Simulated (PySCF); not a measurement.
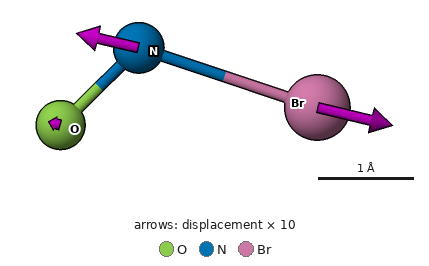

This is a relaxation of NOBr. The starting structure is drawn; purple arrows show the displacements, 10 times their true length. The two geometries are superimposed by the best rigid fit.

Style: ball-and-stick. Shown face on.

The start comes from GFN2-xTB.

Theory: PBE0-D3(BJ)/def2-SVP geometry optimisation, gas phase (PySCF). 

Question: Describe the change and its energy.

Answer: The largest move after the best rigid fit is that of the Br atom, 0.083 Å. Largest moves by element: Br 0.083 Å, N 0.069 Å, O 0.014 Å. Some distances before and after: Br–N 1.982 → 2.133 Å, N–O 1.158 → 1.129 Å. After 5 geometry steps the energy has fallen by 0.107 eV. The run took 7 s on 1 thread of Arm Neoverse V1, on a shared host.
